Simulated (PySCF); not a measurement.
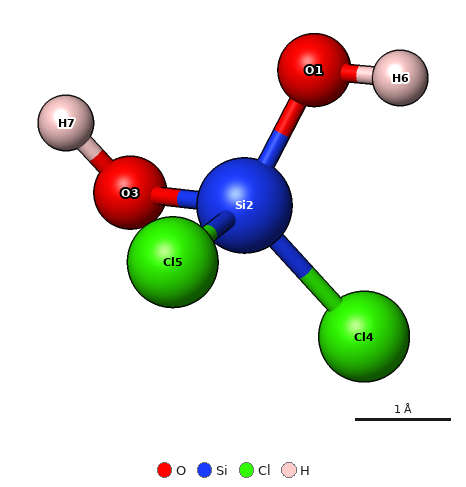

The structure as given in the input (ball-and-stick view, seen at a tilt; atoms are numbered from 1 in the order of the input). Bond lengths as drawn: Cl–Si 1.97 to 2.03 Å, H–O 1.02 to 1.04 Å and O–Si 1.61 Å.

## SiH$_{2}$Cl$_{2}$O$_{2}$: geometry relaxation (part 1 of 2)

SiH$_{2}$Cl$_{2}$O$_{2}$, computed with PBE0/def2-TZVP, RKS, dispersion D4 (PySCF 2.14.0).

The geometry: force field. Figures and captions count atoms from 1; the log counts them from 0 in places.

## Input (input.py)
```python
from pyscf import gto, dft
from pyscf.geomopt.geometric_solver import kernel as optimise

mol = gto.M(
    atom='input.xyz',
    max_memory=1860,
    basis='def2-tzvp',
    verbose=3,
)

mf = dft.RKS(mol)
mf.xc = 'pbe0'
mf = mf.density_fit(auxbasis='def2-universal-jkfit')
mf.conv_tol = 1e-09
mf.disp = 'd4'
mf.grids.level = 4
mf.max_cycle = 100
converged, mol_eq = optimise(mf, maxsteps=100)
print('converged:', converged)
print(mol_eq.tostring())

mf.reset(mol_eq)
mol = mol_eq
mf.kernel()
energy = mf.e_tot
print('E = %.10f Eh' % energy)
```

## File input.xyz
```
7

O     -0.805500     0.381700     1.071600
Si    -0.007500    -0.062400    -0.258700
O      1.110700    -1.162800     0.115000
Cl    -1.228800    -0.824100    -1.604400
Cl     0.897700     1.562400    -1.073600
H     -1.665600     0.930700     0.852700
H      1.760200    -0.893400     0.851700
```

Run on 1 thread of Arm Neoverse V1, 24 GiB of memory available, shared host.

Run as:
```bash
OMP_NUM_THREADS=1 python input.py
```

## What the program printed
```
[file] SyntaxWarning: invalid escape sequence '\W'
  S = {(paw_set(r)[0], bool(re.search(r"spin_orbit\W+true|paw_fr", str((r.get("files") or {}).get("input") or "")) or re.search("(?i)spin.orbit\W+(value\W+)?(true|yes)|value\W+spin-orbit", json.dumps(r.get("inputs"), default=str)))) for r in records}

#|     Arguments passed to driver run_optimizer():      |#
customengine              <pyscf.geomopt.geometric_solver.PySCFEngine object>
maxiter                   100
----------------------------------------------------------
Custom engine selected.
Bonds will be generated from interatomic distances less than 1.20 times sum of covalent radii
21 internal coordinates being used (instead of 21 Cartesians)
Internal coordinate system (atoms numbered from 1):
Distance 1-2
Distance 1-6
Distance 2-3
Distance 2-4
Distance 2-5
Distance 3-7
Angle 2-1-6
Angle 1-2-3
Angle 1-2-4
Angle 1-2-5
Angle 3-2-4
Angle 3-2-5
Angle 4-2-5
Angle 2-3-7
Dihedral 6-1-2-3
Dihedral 6-1-2-4
Dihedral 6-1-2-5
Dihedral 1-2-3-7
Dihedral 4-2-3-7
Dihedral 5-2-3-7
Translation-X 1-7
Translation-Y 1-7
Translation-Z 1-7
Rotation-A 1-7
Rotation-B 1-7
Rotation-C 1-7
<class 'geometric.internal.Distance'> : 6
<class 'geometric.internal.Angle'> : 8
<class 'geometric.internal.Dihedral'> : 6
<class 'geometric.internal.TranslationX'> : 1
<class 'geometric.internal.TranslationY'> : 1
<class 'geometric.internal.TranslationZ'> : 1
<class 'geometric.internal.RotationA'> : 1
<class 'geometric.internal.RotationB'> : 1
<class 'geometric.internal.RotationC'> : 1
> ===== Optimization Info: ====
> Job type: Energy minimization
> Maximum number of optimization cycles: 100
> Initial / maximum trust radius (Angstrom): 0.100 / 0.300
> Convergence Criteria:
> Will converge when all 5 criteria are reached:
>  |Delta-E| < 1.00e-06
>  RMS-Grad  < 3.00e-04
>  Max-Grad  < 4.50e-04
>  RMS-Disp  < 1.20e-03
>  Max-Disp  < 1.80e-03
> === End Optimization Info ===

Geometry optimization cycle 1
Cartesian coordinates (Angstrom)
 Atom        New coordinates             dX        dY        dZ
   O  -0.805500   0.381700   1.071600    0.000000  0.000000  0.000000
  Si  -0.007500  -0.062400  -0.258700    0.000000  0.000000  0.000000
   O   1.110700  -1.162800   0.115000    0.000000  0.000000  0.000000
  Cl  -1.228800  -0.824100  -1.604400    0.000000  0.000000  0.000000
  Cl   0.897700   1.562400  -1.073600    0.000000 -0.000000  0.000000
   H  -1.665600   0.930700   0.852700    0.000000  0.000000  0.000000
   H   1.760200  -0.893400   0.851700    0.000000  0.000000  0.000000

WARN: Mole.unit (angstrom) is changed to Bohr

converged SCF energy = -1361.2834024587
--------------- DFRKS_Scanner gradients ---------------
         x                y                z
0 O     0.0593710996    -0.0360348347     0.0072981037
1 Si    -0.0171514680    -0.0068349355    -0.0096311962
2 O    -0.0333484612    -0.0082688682    -0.0379398064
3 Cl     0.0151818975     0.0114220316     0.0175780067
4 Cl    -0.0024517325    -0.0064224018     0.0029566123
5 H    -0.0529448426     0.0328041454    -0.0164002350
6 H     0.0313278516     0.0133294422     0.0361269161
----------------------------------------------
cycle 1: E = -1361.28340246  dE = -1361.28  norm(grad) = 0.123567
Step    0 : Gradient = 4.670e-02/6.983e-02 (rms/max) Energy = -1361.2834024587
Hessian Eigenvalues: 2.30000e-02 2.30000e-02 5.00000e-02 ... 4.45931e-01 4.86740e-01 4.88325e-01

Geometry optimization cycle 2
Cartesian coordinates (Angstrom)
 Atom        New coordinates             dX        dY        dZ
   O  -0.823711   0.397164   1.069315   -0.018211  0.015464 -0.002285
  Si  -0.004012  -0.049553  -0.262233    0.003488  0.012847 -0.003533
   O   1.106743  -1.155750   0.140147   -0.003957  0.007050  0.025147
  Cl  -1.217212  -0.862760  -1.637654    0.011588 -0.038660 -0.033254
  Cl   0.898857   1.587978  -1.085532    0.001157  0.025578 -0.011932
   H  -1.612590   0.915476   0.893727    0.053010 -0.015224  0.041027
   H   1.714285  -0.900053   0.837389   -0.045915 -0.006653 -0.014311
converged SCF energy = -1361.29362916192
--------------- DFRKS_Scanner gradients ---------------
         x                y                z
0 O     0.0012332877     0.0003425105     0.0043151731
1 Si    -0.0073564251    -0.0020104004    -0.0058743480
2 O     0.0016881287    -0.0014913907    -0.0005494792
3 Cl     0.0047661596     0.0035870418     0.0055732354
4 Cl     0.0006014400    -0.0004959322     0.0002116580
5 H     0.0004939121    -0.0012459895    -0.0033963615
6 H    -0.0014380586     0.0012974618    -0.0002903256
----------------------------------------------
cycle 2: E = -1361.29362916  dE = -0.0102267  norm(grad) = 0.0142396
Step    1 : Displace = 4.154e-02/6.864e-02 (rms/max) Trust = 1.000e-01 (=) Grad = 5.382e-03/9.626e-03 (rms/max) E (change) = -1361.2936291619 (-1.023e-02) Quality = 1.114
Hessian Eigenvalues: 2.28891e-02 2.30001e-02 4.99999e-02 ... 4.67823e-01 4.87026e-01 4.88837e-01

Geometry optimization cycle 3
Cartesian coordinates (Angstrom)
 Atom        New coordinates             dX        dY        dZ
   O  -0.830825   0.398882   1.059985   -0.007115  0.001718 -0.009330
  Si  -0.000760  -0.047649  -0.266175    0.003252  0.001903 -0.003942
   O   1.106471  -1.154003   0.145653   -0.000271  0.001747  0.005507
  Cl  -1.210255  -0.876753  -1.654167    0.006957 -0.013992 -0.016513
  Cl   0.892315   1.595737  -1.090392   -0.006542  0.007759 -0.004860
   H  -1.614777   0.931663   0.920016   -0.002186  0.016187  0.026289
   H   1.721119  -0.914073   0.841072    0.006833 -0.014020  0.003683
converged SCF energy = -1361.29405278241
--------------- DFRKS_Scanner gradients ---------------
         x                y                z
0 O    -0.0013404637     0.0020769458     0.0035056881
1 Si    -0.0027667785    -0.0012530360    -0.0043153674
2 O     0.0024239741    -0.0015220648     0.0006760112
3 Cl     0.0014741509     0.0014603554     0.0020240459
4 Cl     0.0005790233     0.0003558660    -0.0000137118
5 H     0.0008154704    -0.0015297529    -0.0012603585
6 H    -0.0011938146     0.0003894563    -0.0006280838
----------------------------------------------
cycle 3: E = -1361.29405278  dE = -0.00042362  norm(grad) = 0.00838611
Step    2 : Displace = 1.716e-02/3.104e-02 (rms/max) Trust = 1.414e-01 (+) Grad = 3.170e-03/5.277e-03 (rms/max) E (change) = -1361.2940527824 (-4.236e-04) Quality = 1.410
Hessian Eigenvalues: 1.90817e-02 2.30007e-02 4.99961e-02 ... 4.59034e-01 4.87784e-01 5.22743e-01

Geometry optimization cycle 4
Cartesian coordinates (Angstrom)
 Atom        New coordinates             dX        dY        dZ
   O  -0.837492   0.394732   1.050951   -0.006667 -0.004150 -0.009035
  Si   0.000151  -0.045451  -0.267945    0.000912  0.002198 -0.001770
   O   1.102485  -1.150256   0.149871   -0.003986  0.003747  0.004218
  Cl  -1.199039  -0.891132  -1.669157    0.011215 -0.014379 -0.014990
  Cl   0.882839   1.601833  -1.092700   -0.009476  0.006097 -0.002308
   H  -1.610275   0.951948   0.943254    0.004502  0.020285  0.023238
   H   1.725873  -0.924823   0.843373    0.004754 -0.010750  0.002301
converged SCF energy = -1361.29422220575
--------------- DFRKS_Scanner gradients ---------------
         x                y                z
0 O     0.0000735158     0.0011474978     0.0011593277
1 Si     0.0005269403    -0.0002798022    -0.0008712077
2 O     0.0003831568    -0.0005498568    -0.0000445536
3 Cl    -0.0005732473    -0.0001749809    -0.0004429528
4 Cl     0.0002796661     0.0003026807     0.0000089283
5 H    -0.0006987953    -0.0005268107    -0.0000463332
6 H     0.0000030375     0.0000539267     0.0002228183
----------------------------------------------
cycle 4: E = -1361.29422221  dE = -0.000169423  norm(grad) = 0.00240379
Step    3 : Displace = 1.691e-02/3.106e-02 (rms/max) Trust = 2.000e-01 (+) Grad = 9.085e-04/1.633e-03 (rms/max) E (change) = -1361.2942222057 (-1.694e-04) Quality = 1.202
Hessian Eigenvalues: 1.29130e-02 2.30022e-02 4.99895e-02 ... 4.67866e-01 4.88593e-01 5.10200e-01

Geometry optimization cycle 5
Cartesian coordinates (Angstrom)
 Atom        New coordinates             dX        dY        dZ
   O  -0.842947   0.389197   1.047827   -0.005455 -0.005535 -0.003124
  Si  -0.001396  -0.045949  -0.267222   -0.001547 -0.000498  0.000724
   O   1.100794  -1.148608   0.151414   -0.001691  0.001648  0.001543
  Cl  -1.191921  -0.897179  -1.674885    0.007119 -0.006047 -0.005728
  Cl   0.875477   1.603910  -1.090839   -0.007362  0.002077  0.001860
   H  -1.602117   0.965638   0.950257    0.008157  0.013690  0.007003
   H   1.727488  -0.926965   0.842759    0.001615 -0.002142 -0.000614
converged SCF energy = -1361.29426470445
--------------- DFRKS_Scanner gradients ---------------
         x                y                z
0 O     0.0002779034     0.0010333608    -0.0002412068
1 Si     0.0009564986     0.0001483828     0.0007221718
2 O    -0.0001414944     0.0001008708    -0.0000879986
3 Cl    -0.0007809985    -0.0004305015    -0.0008520932
4 Cl     0.0000568858    -0.0000305030     0.0000633242
5 H    -0.0004001096    -0.0007045011     0.0002810914
6 H     0.0000273536    -0.0001460236     0.0000981300
----------------------------------------------
cycle 5: E = -1361.2942647  dE = -4.24987e-05  norm(grad) = 0.00223524
Step    4 : Displace = 9.036e-03/1.709e-02 (rms/max) Trust = 2.828e-01 (+) Grad = 8.448e-04/1.233e-03 (rms/max) E (change) = -1361.2942647045 (-4.250e-05) Quality = 1.566
Hessian Eigenvalues: 4.20021e-03 2.30055e-02 4.99814e-02 ... 4.67394e-01 4.87854e-01 5.35406e-01

Geometry optimization cycle 6
Cartesian coordinates (Angstrom)
 Atom        New coordinates             dX        dY        dZ
   O  -0.856193   0.374644   1.043255   -0.013246 -0.014553 -0.004572
  Si  -0.006339  -0.049464  -0.265996   -0.004944 -0.003514  0.001225
   O   1.098601  -1.146603   0.153876   -0.002193  0.002006  0.002462
  Cl  -1.178072  -0.908356  -1.684946    0.013849 -0.011177 -0.010061
  Cl   0.859222   1.608146  -1.083812   -0.016255  0.004236  0.007027
   H  -1.580110   0.996866   0.960515    0.022008  0.031228  0.010258
   H   1.730000  -0.926678   0.841132    0.002512  0.000287 -0.001627
converged SCF energy = -1361.29433224915
--------------- DFRKS_Scanner gradients ---------------
         x                y                z
0 O     0.0012007031     0.0003084960    -0.0020320084
1 Si     0.0007941401     0.0005852955     0.0025140575
2 O    -0.0008118856     0.0009124845    -0.0001992965
3 Cl    -0.0006230743    -0.0004462434    -0.0009298466
4 Cl    -0.0002282736    -0.0005458923     0.0001122021
5 H    -0.0004795536    -0.0004794823     0.0005167262
6 H     0.0001487036    -0.0003635815    -0.0000033191
----------------------------------------------
cycle 6: E = -1361.29433225  dE = -6.75447e-05  norm(grad) = 0.00414572
Step    5 : Displace = 1.989e-02/3.862e-02 (rms/max) Trust = 3.000e-01 (+) Grad = 1.567e-03/2.701e-03 (rms/max) E (change) = -1361.2943322492 (-6.754e-05) Quality = 1.465
Hessian Eigenvalues: 2.05492e-03 2.30185e-02 4.99780e-02 ... 4.67751e-01 4.88617e-01 6.18829e-01

Geometry optimization cycle 7
Cartesian coordinates (Angstrom)
 Atom        New coordinates             dX        dY        dZ
   O  -0.874478   0.355452   1.038685   -0.018285 -0.019192 -0.004570
  Si  -0.013707  -0.055814  -0.265893   -0.007367 -0.006351  0.000104
   O   1.096727  -1.145594   0.156502   -0.001874  0.001009  0.002626
  Cl  -1.162848  -0.921494  -1.696356    0.015224 -0.013138 -0.011410
  Cl   0.838999   1.614173  -1.072604   -0.020222  0.006027  0.011209
   H  -1.546084   1.035216   0.971036    0.034026  0.038350  0.010521
   H   1.730268  -0.921082   0.840079    0.000268  0.005596 -0.001054
converged SCF energy = -1361.29439970581
--------------- DFRKS_Scanner gradients ---------------
         x                y                z
0 O     0.0014243678    -0.0001131085    -0.0027670522
1 Si     0.0001520134     0.0005978970     0.0029095553
2 O    -0.0010801453     0.0013166420    -0.0000822509
3 Cl    -0.0001772198    -0.0001861365    -0.0005652755
4 Cl    -0.0003234608    -0.0007649353     0.0000641390
5 H    -0.0001937616    -0.0004235522     0.0005551800
6 H     0.0002083437    -0.0004527757    -0.0001383734
----------------------------------------------
cycle 7: E = -1361.29439971  dE = -6.74567e-05  norm(grad) = 0.00482944
Step    6 : Displace = 2.584e-02/5.094e-02 (rms/max) Trust = 3.000e-01 (=) Grad = 1.825e-03/3.114e-03 (rms/max) E (change) = -1361.2943997058 (-6.746e-05) Quality = 1.440
Hessian Eigenvalues: 1.50238e-03 2.30474e-02 4.99733e-02 ... 4.67492e-01 4.88844e-01 5.99666e-01

Geometry optimization cycle 8
Cartesian coordinates (Angstrom)
 Atom        New coordinates             dX        dY        dZ
   O  -0.891358   0.339154   1.035920   -0.016880 -0.016298 -0.002766
  Si  -0.020531  -0.062951  -0.266969   -0.006824 -0.007137 -0.001077
   O   1.096513  -1.146435   0.157551   -0.000214 -0.000841  0.001049
  Cl  -1.152635  -0.932391  -1.704546    0.010213 -0.010897 -0.008190
  Cl   0.821753   1.620493  -1.060113   -0.017246  0.006319  0.012490
   H  -1.511905   1.067074   0.977366    0.034179  0.031858  0.006330
   H   1.727322  -0.911859   0.840383   -0.002946  0.009223  0.000305
converged SCF energy = -1361.29445168892
--------------- DFRKS_Scanner gradients ---------------
         x                y                z
0 O     0.0010063354    -0.0003672738    -0.0018835749
1 Si    -0.0003765224     0.0001822196     0.0015844358
2 O    -0.0007590589     0.0009748521     0.0001603248
3 Cl     0.0002613635     0.0001691488     0.0000290354
4 Cl    -0.0002042480    -0.0005241846    -0.0000220723
5 H    -0.0000763214    -0.0001380284     0.0003387325
6 H     0.0001662395    -0.0003171800    -0.0002310623
----------------------------------------------
cycle 8: E = -1361.29445169  dE = -5.19831e-05  norm(grad) = 0.00310951
Step    7 : Displace = 2.307e-02/4.580e-02 (rms/max) Trust = 3.000e-01 (=) Grad = 1.175e-03/2.167e-03 (rms/max) E (change) = -1361.2944516889 (-5.198e-05) Quality = 1.342
Hessian Eigenvalues: 1.63064e-03 2.28515e-02 4.99469e-02 ... 4.67098e-01 4.88276e-01 5.11101e-01

Geometry optimization cycle 9
Cartesian coordinates (Angstrom)
 Atom        New coordinates             dX        dY        dZ
   O  -0.896478   0.334227   1.037035   -0.005120 -0.004927  0.001116
  Si  -0.022622  -0.066378  -0.267677   -0.002091 -0.003427 -0.000707
   O   1.098372  -1.148093   0.156012    0.001859 -0.001659 -0.001539
  Cl  -1.152681  -0.935927  -1.705080   -0.000046 -0.003536 -0.000534
  Cl   0.816091   1.624014  -1.053068   -0.005662  0.003521  0.007045
   H  -1.499076   1.077130   0.975401    0.012829  0.010056 -0.001964
   H   1.723798  -0.906343   0.841693   -0.003523  0.005516  0.001310
converged SCF energy = -1361.29447129359
--------------- DFRKS_Scanner gradients ---------------
         x                y                z
0 O     0.0001717488    -0.0000984666    -0.0004663005
1 Si    -0.0003555559    -0.0001506099     0.0000972433
2 O    -0.0002214430     0.0002494908     0.0001912591
3 Cl     0.0002936716     0.0002399470     0.0002812096
4 Cl    -0.0000176816    -0.0001102689    -0.0000219529
5 H     0.0000387349    -0.0000718073     0.0000672264
6 H     0.0001098898    -0.0000761418    -0.0001730339
----------------------------------------------
cycle 9: E = -1361.29447129  dE = -1.96047e-05  norm(grad) = 0.000926225
Step    8 : Displace = 8.361e-03/1.604e-02 (rms/max) Trust = 3.000e-01 (=) Grad = 3.501e-04/5.066e-04 (rms/max) E (change) = -1361.2944712936 (-1.960e-05) Quality = 1.226
Hessian Eigenvalues: 1.72140e-03 2.07312e-02 4.97551e-02 ... 4.67911e-01 4.70560e-01 4.90531e-01

Geometry optimization cycle 10
Cartesian coordinates (Angstrom)
 Atom        New coordinates             dX        dY        dZ
   O  -0.895650   0.334426   1.038283    0.000828  0.000199  0.001248
  Si  -0.022424  -0.066522  -0.267917    0.000198 -0.000144 -0.000241
   O   1.099447  -1.148322   0.154842    0.001075 -0.000229 -0.001170
  Cl  -1.154445  -0.936268  -1.704338   -0.001764 -0.000341  0.000742
  Cl   0.815403   1.625333  -1.051882   -0.000688  0.001319  0.001186
   H  -1.498253   1.077319   0.974229    0.000823  0.000189 -0.001173
   H   1.721277  -0.905519   0.843602   -0.002521  0.000824  0.001908
converged SCF energy = -1361.29447418871
--------------- DFRKS_Scanner gradients ---------------
         x                y                z
0 O    -0.0000419446    -0.0000064743     0.0000310560
1 Si    -0.0001233425    -0.0001603197    -0.0002234311
2 O    -0.0000625242    -0.0000225983     0.0001522586
3 Cl     0.0001222911     0.0001054791     0.0001519474
4 Cl     0.0000470539     0.0000476137     0.0000080746
5 H    -0.0000067722    -0.0000041064    -0.0000178563
6 H     0.0000840862     0.0000228163    -0.0001266453
----------------------------------------------
cycle 10: E = -1361.29447419  dE = -2.89512e-06  norm(grad) = 0.000446019
Step    9 : Displace = 1.817e-03/2.813e-03 (rms/max) Trust = 3.000e-01 (=) Grad = 1.686e-04/3.014e-04 (rms/max) E (change) = -1361.2944741887 (-2.895e-06) Quality = 1.314
Hessian Eigenvalues: 1.72165e-03 1.19501e-02 4.93527e-02 ... 4.66897e-01 4.88825e-01 5.11235e-01

Geometry optimization cycle 11
Cartesian coordinates (Angstrom)
 Atom        New coordinates             dX        dY        dZ
   O  -0.894755   0.334615   1.039133    0.000895  0.000189  0.000850
  Si  -0.022294  -0.066039  -0.268075    0.000130  0.000483 -0.000158
   O   1.100145  -1.147750   0.153991    0.000698  0.000572 -0.000851
  Cl  -1.155316  -0.936427  -1.704163   -0.000871 -0.000159  0.000175
  Cl   0.814035   1.626632  -1.051897   -0.001368  0.001299 -0.000015
   H  -1.497390   1.077501   0.974813    0.000863  0.000183  0.000584
   H   1.718266  -0.905622   0.846441   -0.003011 -0.000103  0.002840
converged SCF energy = -1361.29447565773
--------------- DFRKS_Scanner gradients ---------------
         x                y                z
0 O    -0.0001161375     0.0000423351     0.0002062247
1 Si     0.0000669426    -0.0000715423    -0.0002262229
2 O    -0.0000384387    -0.0001455095     0.0001079321
3 Cl    -0.0000227371    -0.0000186091    -0.0000072560
4 Cl     0.0000586382     0.0000976003     0.0000244521
5 H    -0.0000121362     0.0000018540    -0.0000448844
6 H     0.0000823960     0.0000764476    -0.0000849153
```

The PySCF run behind this (7 atoms in its input) took 12 min (wall time) on one thread of Arm Neoverse V1. The machine was shared, so the time is rough.
